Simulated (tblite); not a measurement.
C3H3F3: geometry relaxation

- system: C3H3F3
- method: GFN2-xTB geometry optimisation, gas phase (tblite 0.8.0)

It belongs to a series of runs on one base structure; here: constitutional isomer.

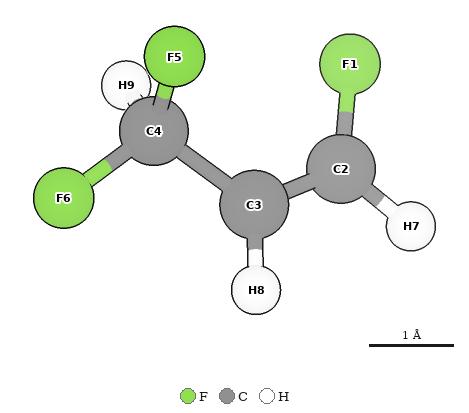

The starting structure (ball-and-stick view, seen at a tilt; atoms are numbered from 1 in the order of the input).

**Key numbers**

- outcome: converged
- total energy: −601.7972 eV
- hardware: 1 CPU thread, shared host
- peak memory: 0.18 GiB

**Input**
```
{"job": {"kind": "relax", "xc": "GFN2-xTB", "basis": "xTB"}, "charge": 0, "multiplicity": 1}
F      1.307500     1.592100    -0.299800
C      1.363700     0.282700     0.017300
C      0.306200    -0.493200     0.130400
C     -1.093300     0.015400    -0.115000
F     -1.588300     0.721700     0.986900
F     -1.942500    -1.064900    -0.324000
H      2.348600    -0.147200     0.206900
H      0.464900    -1.526400     0.397800
H     -1.153200     0.625800    -1.025600
```

The first line tells a small driver script what to run in tblite; the rest is the geometry in Å.

Launched with:
```bash
OMP_NUM_THREADS=1 python <driver script> task.json out
```

**The program's output**
```
step      E/eV     max force
  0    -601.63003    1.532
  1    -601.69732    0.748
  2    -601.72309    0.691
  3    -601.73659    0.348
  4    -601.74575    0.273
  5    -601.75122    0.251
  6    -601.75611    0.185
  7    -601.75772    0.133
  8    -601.75877    0.093
  9    -601.75968    0.133
 10    -601.76052    0.113
 11    -601.76103    0.067
 12    -601.76137    0.074
 13    -601.76173    0.069
 14    -601.76219    0.087
 15    -601.76267    0.067
 16    -601.76311    0.062
 17    -601.76358    0.070
 18    -601.76417    0.078
 19    -601.76487    0.076
 20    -601.76559    0.109
 21    -601.76627    0.118
 22    -601.76694    0.098
 23    -601.76761    0.093
 24    -601.76817    0.073
 25    -601.76864    0.071
 26    -601.76924    0.080
 27    -601.77036    0.152
 28    -601.77243    0.206
 29    -601.77536    0.188
 30    -601.77858    0.185
 31    -601.78144    0.203
 32    -601.78206    0.204
 33    -601.78514    0.229
 34    -601.78672    0.126
 35    -601.78885    0.096
 36    -601.78969    0.095
 37    -601.79036    0.103
 38    -601.79105    0.083
 39    -601.79231    0.067
 40    -601.79383    0.104
 41    -601.79464    0.082
 42    -601.79507    0.117
 43    -601.79577    0.080
 44    -601.79633    0.061
 45    -601.79665    0.037
 46    -601.79682    0.033
 47    -601.79694    0.025
 48    -601.79701    0.017
 49    -601.79706    0.019
 50    -601.79709    0.018
 51    -601.79711    0.018
 52    -601.79712    0.013
 53    -601.79714    0.013
 54    -601.79716    0.011
 55    -601.79718    0.009
```

**Trajectory as extended XYZ (Å, eV, eV/Å), 24 of the 56 frames kept, from step=0 to step=55**
```
9
Properties=species:S:1:pos:R:3:forces:R:3 step=0 energy=-601.63003
F     1.3075    1.5921   -0.2998    0.1880  -0.8330   0.1550
C     1.3637    0.2827    0.0173    0.4560   0.1910   0.0830
C     0.3062   -0.4932    0.1304   -0.5600   0.2290  -0.0660
C    -1.0933    0.0154   -0.1150   -0.5860  -0.8090   0.6330
F    -1.5883    0.7217    0.9869    0.4310  -0.7690  -1.2530
F    -1.9425   -1.0649   -0.3240    0.5470   0.9460   0.3690
H     2.3486   -0.1472    0.2069   -0.0510   0.6840  -0.1740
H     0.4649   -1.5264    0.3978   -0.3030   0.0720   0.0070
H    -1.1532    0.6258   -1.0256   -0.1220   0.2890   0.2450
9
Properties=species:S:1:pos:R:3:forces:R:3 step=2 energy=-601.72309
F     1.3150    1.5696   -0.2960    0.1230  -0.0760  -0.0180
C     1.3644    0.2778    0.0220    0.3040   0.0520   0.0660
C     0.3002   -0.4837    0.1292   -0.3530  -0.4690   0.0900
C    -1.1052   -0.0032   -0.1054    0.4750   0.1970  -0.4610
F    -1.5770    0.6981    0.9501   -0.1040  -0.0350   0.0340
F    -1.9307   -1.0406   -0.3113   -0.2880  -0.2780   0.1240
H     2.3513   -0.1237    0.2013    0.1680   0.3560  -0.0640
H     0.4530   -1.5220    0.3976   -0.2570   0.1570  -0.0170
H    -1.1575    0.6338   -1.0126   -0.0680   0.0960   0.2460
9
Properties=species:S:1:pos:R:3:forces:R:3 step=5 energy=-601.75122
F     1.3254    1.5581   -0.2972   -0.0230   0.0190  -0.0470
C     1.3684    0.2688    0.0294    0.0900   0.0200  -0.0040
C     0.2970   -0.4930    0.1288    0.0990   0.0020  -0.0850
C    -1.0922   -0.0061   -0.1225   -0.2190  -0.0410   0.1110
F    -1.5786    0.6878    0.9392    0.0110   0.0140   0.0650
F    -1.9414   -1.0462   -0.2998    0.0580   0.0040  -0.0440
H     2.3700   -0.0910    0.1966    0.1460   0.0800   0.0430
H     0.4287   -1.5214    0.4001   -0.1370  -0.1940   0.0800
H    -1.1638    0.6489   -0.9998   -0.0260   0.0950  -0.1180
9
Properties=species:S:1:pos:R:3:forces:R:3 step=7 energy=-601.75772
F     1.3279    1.5554   -0.3009   -0.0660  -0.0180  -0.0360
C     1.3748    0.2657    0.0320    0.0360   0.0010  -0.0350
C     0.3013   -0.4980    0.1239   -0.0130  -0.0040  -0.0300
C    -1.0965   -0.0075   -0.1250   -0.0150   0.0490   0.0620
F    -1.5793    0.6853    0.9407    0.0390  -0.0270   0.0330
F    -1.9434   -1.0499   -0.2984    0.0920   0.0660  -0.0690
H     2.3866   -0.0731    0.1976    0.0180   0.0050   0.0530
H     0.4103   -1.5315    0.4057   -0.0620  -0.0080   0.0190
H    -1.1681    0.6597   -1.0007   -0.0310  -0.0620   0.0030
9
Properties=species:S:1:pos:R:3:forces:R:3 step=10 energy=-601.76052
F     1.3206    1.5522   -0.3073   -0.0250  -0.0300  -0.0340
C     1.3790    0.2630    0.0288   -0.0330  -0.0240  -0.0020
C     0.3033   -0.4998    0.1199    0.0050   0.0050   0.0440
C    -1.0955   -0.0024   -0.1213    0.0970  -0.0040  -0.0570
F    -1.5755    0.6822    0.9480    0.0250  -0.0200   0.0310
F    -1.9352   -1.0458   -0.3065   -0.0160  -0.0220  -0.0140
H     2.3939   -0.0663    0.2045   -0.0440   0.0060   0.0150
H     0.3962   -1.5346    0.4096   -0.0110   0.0560  -0.0080
H    -1.1733    0.6575   -1.0008    0.0010   0.0330   0.0250
9
Properties=species:S:1:pos:R:3:forces:R:3 step=12 energy=-601.76137
F     1.3163    1.5487   -0.3119   -0.0090   0.0020  -0.0440
C     1.3792    0.2610    0.0275   -0.0100   0.0160   0.0090
C     0.3039   -0.5000    0.1208    0.0000   0.0010   0.0180
C    -1.0910   -0.0012   -0.1223   -0.0280  -0.0180  -0.0140
F    -1.5718    0.6789    0.9513    0.0310  -0.0250   0.0020
F    -1.9320   -1.0444   -0.3103   -0.0060  -0.0180  -0.0060
H     2.3940   -0.0630    0.2081   -0.0200  -0.0110   0.0120
H     0.3900   -1.5329    0.4108    0.0160  -0.0160   0.0190
H    -1.1751    0.6589   -0.9992    0.0270   0.0690   0.0040
9
Properties=species:S:1:pos:R:3:forces:R:3 step=14 energy=-601.76219
F     1.3115    1.5456   -0.3204    0.0050   0.0180  -0.0420
C     1.3782    0.2605    0.0271    0.0040   0.0310   0.0070
C     0.3040   -0.5004    0.1232   -0.0150  -0.0170  -0.0390
C    -1.0883   -0.0014   -0.1249   -0.0800  -0.0030   0.0350
F    -1.5657    0.6734    0.9547    0.0020  -0.0210  -0.0110
F    -1.9300   -1.0448   -0.3145    0.0110   0.0220  -0.0190
H     2.3922   -0.0608    0.2126    0.0070  -0.0100   0.0130
H     0.3859   -1.5323    0.4137    0.0340  -0.0490   0.0420
H    -1.1742    0.6664   -0.9967    0.0330   0.0300   0.0150
9
Properties=species:S:1:pos:R:3:forces:R:3 step=17 energy=-601.76358
F     1.3038    1.5420   -0.3409    0.0260  -0.0230  -0.0090
C     1.3752    0.2618    0.0268   -0.0080  -0.0230  -0.0150
C     0.3035   -0.5037    0.1224    0.0090  -0.0210  -0.0310
C    -1.0887   -0.0013   -0.1266    0.0460   0.0030   0.0090
F    -1.5573    0.6624    0.9621   -0.0670  -0.0040   0.0210
F    -1.9273   -1.0434   -0.3257   -0.0400   0.0360  -0.0360
H     2.3883   -0.0586    0.2220   -0.0040   0.0320  -0.0040
H     0.3844   -1.5348    0.4239    0.0310   0.0310   0.0240
H    -1.1684    0.6815   -0.9893    0.0080  -0.0320   0.0400
9
Properties=species:S:1:pos:R:3:forces:R:3 step=19 energy=-601.76487
F     1.3003    1.5370   -0.3605    0.0180  -0.0380   0.0130
C     1.3722    0.2619    0.0252    0.0050  -0.0450  -0.0430
C     0.3034   -0.5089    0.1175    0.0210   0.0160   0.0670
C    -1.0879   -0.0014   -0.1254    0.0700  -0.0100  -0.0250
F    -1.5568    0.6517    0.9696   -0.0550  -0.0170   0.0330
F    -1.9287   -1.0372   -0.3395   -0.0660   0.0110  -0.0350
H     2.3849   -0.0539    0.2300    0.0010   0.0330  -0.0170
H     0.3876   -1.5356    0.4365    0.0120   0.0650  -0.0030
H    -1.1615    0.6924   -0.9786   -0.0060  -0.0150   0.0100
9
Properties=species:S:1:pos:R:3:forces:R:3 step=22 energy=-601.76694
F     1.2963    1.5236   -0.3933   -0.0020   0.0190  -0.0030
C     1.3700    0.2571    0.0167    0.0360   0.0110  -0.0220
C     0.3040   -0.5147    0.1189   -0.0190   0.0450   0.0850
C    -1.0835   -0.0031   -0.1246   -0.0820   0.0050   0.0190
F    -1.5609    0.6278    0.9838    0.0000  -0.0440  -0.0100
F    -1.9369   -1.0236   -0.3677    0.0190   0.0010  -0.0260
H     2.3823   -0.0406    0.2412    0.0470  -0.0310  -0.0320
H     0.3927   -1.5314    0.4590   -0.0060  -0.0250   0.0190
H    -1.1504    0.7108   -0.9592    0.0080   0.0190  -0.0300
9
Properties=species:S:1:pos:R:3:forces:R:3 step=24 energy=-601.76817
F     1.2942    1.5166   -0.4125    0.0060   0.0230  -0.0160
C     1.3711    0.2539    0.0091    0.0030   0.0280   0.0340
C     0.3036   -0.5142    0.1281   -0.0140   0.0140   0.0010
C    -1.0845   -0.0034   -0.1236   -0.0440   0.0180   0.0300
F    -1.5652    0.6103    0.9927   -0.0270  -0.0190  -0.0150
F    -1.9418   -1.0157   -0.3875    0.0690  -0.0080  -0.0170
H     2.3841   -0.0350    0.2445    0.0210  -0.0440  -0.0540
H     0.3956   -1.5288    0.4736   -0.0240  -0.0210   0.0340
H    -1.1435    0.7223   -0.9497    0.0090   0.0100   0.0030
9
Properties=species:S:1:pos:R:3:forces:R:3 step=26 energy=-601.76924
F     1.2943    1.5146   -0.4233    0.0180  -0.0160  -0.0020
C     1.3721    0.2537    0.0063   -0.0280   0.0050   0.0470
C     0.3026   -0.5117    0.1363    0.0160  -0.0150  -0.0370
C    -1.0876   -0.0020   -0.1211    0.0790   0.0080  -0.0080
F    -1.5722    0.5992    0.9977   -0.0670   0.0150   0.0080
F    -1.9407   -1.0124   -0.4011    0.0570  -0.0320  -0.0090
H     2.3868   -0.0367    0.2404   -0.0330  -0.0190  -0.0640
H     0.3968   -1.5273    0.4843   -0.0400   0.0470   0.0220
H    -1.1386    0.7286   -0.9447   -0.0020   0.0080   0.0440
9
Properties=species:S:1:pos:R:3:forces:R:3 step=29 energy=-601.77536
F     1.2981    1.4929   -0.4957    0.0180  -0.1030   0.0780
C     1.3730    0.2533    0.0000   -0.0280  -0.0790  -0.0940
C     0.2996   -0.5009    0.1741    0.0610  -0.0130  -0.0460
C    -1.0895    0.0063   -0.1060    0.1700  -0.0360  -0.0710
F    -1.6287    0.5274    1.0259   -0.0730   0.0380  -0.0350
F    -1.9130   -0.9965   -0.4886    0.0530  -0.0410   0.0330
H     2.3950   -0.0456    0.2014   -0.1260   0.0360   0.0020
H     0.3883   -1.5069    0.5604   -0.0370   0.1700  -0.0100
H    -1.1092    0.7761   -0.8967   -0.0380   0.0270   0.1430
9
Properties=species:S:1:pos:R:3:forces:R:3 step=31 energy=-601.78144
F     1.2989    1.4630   -0.5614   -0.0060  -0.0400   0.0740
C     1.3719    0.2474   -0.0109    0.0130  -0.0350  -0.2000
C     0.2984   -0.4930    0.2011    0.0110   0.0150  -0.0130
C    -1.0813    0.0112   -0.0959   -0.0930  -0.0030  -0.0130
F    -1.6763    0.4595    1.0448    0.0120  -0.0110  -0.1300
F    -1.8775   -0.9812   -0.5651    0.0870   0.0160   0.0550
H     2.3940   -0.0469    0.1714    0.0060  -0.0250   0.0890
H     0.3719   -1.4788    0.6303    0.0230   0.0570   0.0190
H    -1.0865    0.8248   -0.8396   -0.0540   0.0260   0.1170
9
Properties=species:S:1:pos:R:3:forces:R:3 step=33 energy=-601.78514
F     1.2972    1.4395   -0.6045   -0.0130   0.0720  -0.0120
C     1.3713    0.2389   -0.0295    0.0230  -0.0330  -0.1040
C     0.2979   -0.4890    0.2157   -0.0180   0.0550  -0.0200
C    -1.0762    0.0132   -0.0912   -0.2230   0.0250   0.0450
F    -1.7030    0.4132    1.0525    0.0400  -0.0380  -0.1270
F    -1.8535   -0.9688   -0.6136    0.0890   0.0480   0.0430
H     2.3917   -0.0441    0.1625    0.1060  -0.0850   0.0920
H     0.3627   -1.4569    0.6771    0.0590  -0.0570   0.0460
H    -1.0744    0.8600   -0.7942   -0.0640   0.0130   0.0380
9
Properties=species:S:1:pos:R:3:forces:R:3 step=36 energy=-601.78969
F     1.3003    1.4306   -0.6321    0.0390  -0.0440  -0.0230
C     1.3745    0.2300   -0.0521    0.0070   0.0180   0.0490
C     0.2957   -0.4782    0.2306    0.0190  -0.0020  -0.0010
C    -1.0835    0.0178   -0.0831    0.0610   0.0070  -0.0120
F    -1.7347    0.3789    1.0517   -0.0360  -0.0210   0.0300
F    -1.8293   -0.9609   -0.6496   -0.0020   0.0020   0.0050
H     2.3951   -0.0588    0.1529   -0.0190  -0.0190   0.0050
H     0.3669   -1.4380    0.7156    0.0200   0.0340  -0.0290
H    -1.0715    0.8847   -0.7591   -0.0880   0.0250  -0.0240
9
Properties=species:S:1:pos:R:3:forces:R:3 step=38 energy=-601.79105
F     1.3055    1.4176   -0.6578    0.0460  -0.0370  -0.0390
C     1.3761    0.2256   -0.0611    0.0160   0.0210   0.0530
C     0.2951   -0.4678    0.2463    0.0000   0.0190   0.0050
C    -1.0829    0.0226   -0.0764    0.0050   0.0230  -0.0070
F    -1.7654    0.3453    1.0523    0.0050  -0.0370   0.0120
F    -1.8014   -0.9547   -0.6821   -0.0160   0.0250   0.0000
H     2.3955   -0.0722    0.1351   -0.0040  -0.0040   0.0160
H     0.3631   -1.4179    0.7482    0.0270  -0.0060  -0.0200
H    -1.0721    0.9075   -0.7297   -0.0800  -0.0040  -0.0210
9
Properties=species:S:1:pos:R:3:forces:R:3 step=41 energy=-601.79464
F     1.3201    1.3786   -0.7276    0.0580  -0.0050  -0.0090
C     1.3813    0.2181   -0.0712    0.0280   0.0450  -0.0220
C     0.2953   -0.4496    0.2693   -0.0430   0.0070  -0.0170
C    -1.0831    0.0338   -0.0677   -0.0700  -0.0160   0.0040
F    -1.8034    0.2681    1.0589    0.0280   0.0130   0.0290
F    -1.7647   -0.9255   -0.7424   -0.0130  -0.0350  -0.0400
H     2.3973   -0.0853    0.1318    0.0140   0.0080   0.0160
H     0.3675   -1.3842    0.8011   -0.0350   0.0340  -0.0150
H    -1.0968    0.9520   -0.6774    0.0330  -0.0520   0.0540
9
Properties=species:S:1:pos:R:3:forces:R:3 step=43 energy=-601.79577
F     1.3278    1.3628   -0.7558    0.0370   0.0240  -0.0160
C     1.3830    0.2156   -0.0778   -0.0300  -0.0150   0.0190
C     0.2942   -0.4449    0.2737    0.0090   0.0300  -0.0310
C    -1.0870    0.0351   -0.0645   -0.0100  -0.0600   0.0060
F    -1.8131    0.2403    1.0639    0.0220   0.0010   0.0030
F    -1.7587   -0.9128   -0.7673    0.0100  -0.0090   0.0040
H     2.3990   -0.0832    0.1363   -0.0150  -0.0070   0.0030
H     0.3693   -1.3717    0.8203   -0.0480   0.0580  -0.0260
H    -1.1010    0.9650   -0.6539    0.0270  -0.0220   0.0380
9
Properties=species:S:1:pos:R:3:forces:R:3 step=45 energy=-601.79665
F     1.3357    1.3518   -0.7772    0.0120   0.0220  -0.0040
C     1.3831    0.2147   -0.0815   -0.0170  -0.0040  -0.0070
C     0.2926   -0.4397    0.2752    0.0240   0.0260  -0.0100
C    -1.0896    0.0335   -0.0623    0.0270  -0.0100  -0.0010
F    -1.8189    0.2195    1.0670   -0.0040  -0.0300  -0.0020
F    -1.7501   -0.9062   -0.7856   -0.0080   0.0020   0.0260
H     2.3978   -0.0834    0.1381   -0.0110  -0.0200   0.0090
H     0.3651   -1.3580    0.8337   -0.0230   0.0080   0.0020
H    -1.1021    0.9738   -0.6324    0.0000   0.0060  -0.0130
9
Properties=species:S:1:pos:R:3:forces:R:3 step=48 energy=-601.79701
F     1.3444    1.3442   -0.7934    0.0110   0.0100   0.0030
C     1.3850    0.2139   -0.0863    0.0080   0.0030  -0.0090
C     0.2927   -0.4302    0.2809   -0.0040  -0.0070  -0.0060
C    -1.0901    0.0357   -0.0597   -0.0030   0.0110   0.0020
F    -1.8301    0.1968    1.0664    0.0020  -0.0150   0.0080
F    -1.7366   -0.9017   -0.7986   -0.0090  -0.0040   0.0030
H     2.3970   -0.0924    0.1357   -0.0050   0.0010   0.0020
H     0.3611   -1.3440    0.8468   -0.0040  -0.0010   0.0110
H    -1.1098    0.9836   -0.6169    0.0040   0.0010  -0.0140
9
Properties=species:S:1:pos:R:3:forces:R:3 step=50 energy=-601.79709
F     1.3462    1.3454   -0.7930    0.0060   0.0030   0.0030
C     1.3853    0.2142   -0.0871    0.0030   0.0000   0.0030
C     0.2929   -0.4302    0.2797   -0.0100  -0.0070  -0.0060
C    -1.0903    0.0358   -0.0599    0.0050  -0.0020  -0.0050
F    -1.8287    0.1955    1.0670   -0.0010   0.0030   0.0180
F    -1.7388   -0.9016   -0.7970   -0.0030  -0.0100  -0.0080
H     2.3966   -0.0920    0.1373    0.0000   0.0000  -0.0020
H     0.3604   -1.3440    0.8464    0.0010   0.0090   0.0020
H    -1.1099    0.9829   -0.6186   -0.0010   0.0050  -0.0050
9
Properties=species:S:1:pos:R:3:forces:R:3 step=53 energy=-601.79714
F     1.3462    1.3504   -0.7852    0.0010   0.0000   0.0010
C     1.3849    0.2156   -0.0852    0.0010  -0.0040   0.0010
C     0.2926   -0.4328    0.2755    0.0050   0.0070   0.0000
C    -1.0904    0.0347   -0.0614    0.0030  -0.0020  -0.0030
F    -1.8232    0.2032    1.0684    0.0020   0.0060   0.0010
F    -1.7446   -0.9051   -0.7900   -0.0050  -0.0100  -0.0060
H     2.3963   -0.0906    0.1387    0.0010  -0.0030   0.0010
H     0.3602   -1.3474    0.8405    0.0030  -0.0010   0.0000
H    -1.1084    0.9781   -0.6265   -0.0100   0.0060   0.0040
9
Properties=species:S:1:pos:R:3:forces:R:3 step=55 energy=-601.79718
F     1.3481    1.3534   -0.7800    0.0030   0.0020  -0.0020
C     1.3855    0.2162   -0.0839    0.0000  -0.0010  -0.0030
C     0.2925   -0.4328    0.2730    0.0060   0.0040   0.0050
C    -1.0909    0.0342   -0.0627    0.0010   0.0030   0.0010
F    -1.8201    0.2077    1.0690    0.0000   0.0020  -0.0050
F    -1.7472   -0.9085   -0.7857   -0.0040  -0.0040  -0.0010
H     2.3965   -0.0917    0.1398   -0.0020   0.0010   0.0020
H     0.3604   -1.3483    0.8364   -0.0010  -0.0070   0.0000
H    -1.1111    0.9758   -0.6311   -0.0040   0.0000   0.0040
```

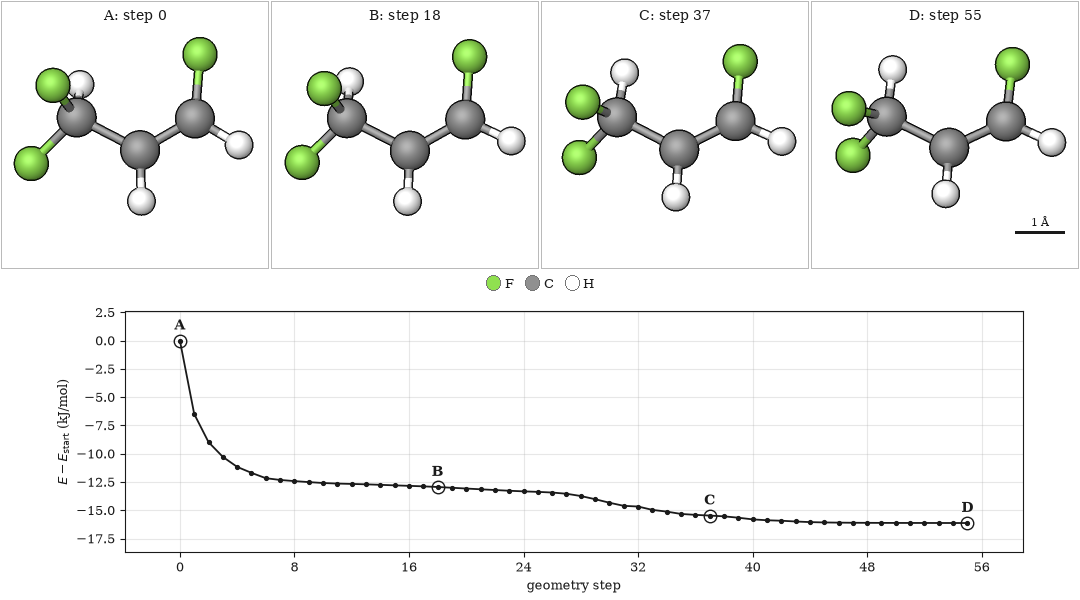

Frames of the relaxation (ball-and-stick view, seen on its broad side) above the curves, on which the letters mark them (steps are counted from 0).

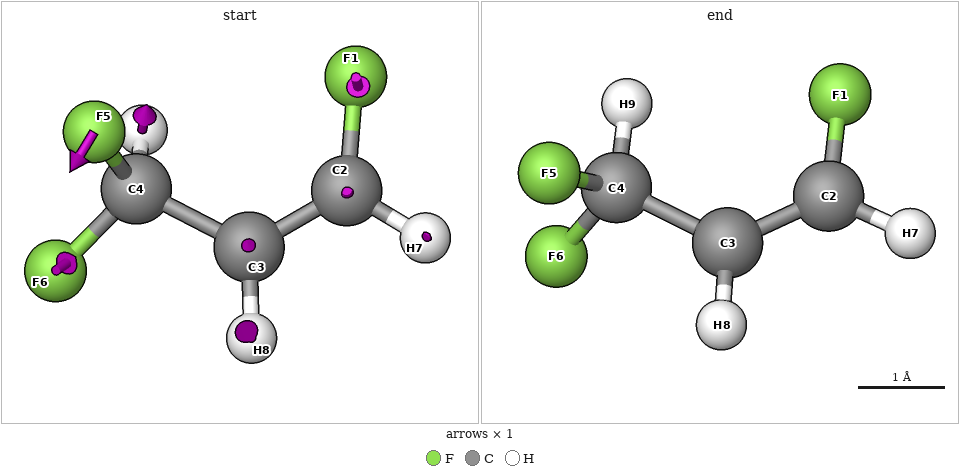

Before (left) and after (right) the relaxation, at one scale (ball-and-stick view, seen on its broad side). The pink arrows give the displacements, at true length. After 55 geometry steps the energy has fallen by 16.1 kJ/mol. The largest force component goes from 1.3 to 0.007 eV/Å. The atom that moves furthest after the best rigid fit is F5 (0.56 Å). Largest moves by element: F 0.56 Å, H 0.52 Å, C 0.16 Å. Among the contacts that change: C4–F5 1.399 → 1.357 Å, C4–F6 1.390 → 1.357 Å, F1–C2 1.348 → 1.334 Å, C2–H7 1.091 → 1.080 Å. Among the angles that change: C3–C2–H7 118.5° → 125.4°, F1–C2–H7 117.5° → 112.2°, C4–C3–H8 120.0° → 116.1°. (Atoms are counted from 1 in the order of the input.)

The GFN2-xTB geometry optimisation behind this (9 atoms in its input) took 0.3 s of wall time on one thread of Arm Neoverse N1. The machine was shared with other jobs, which can slow a run.
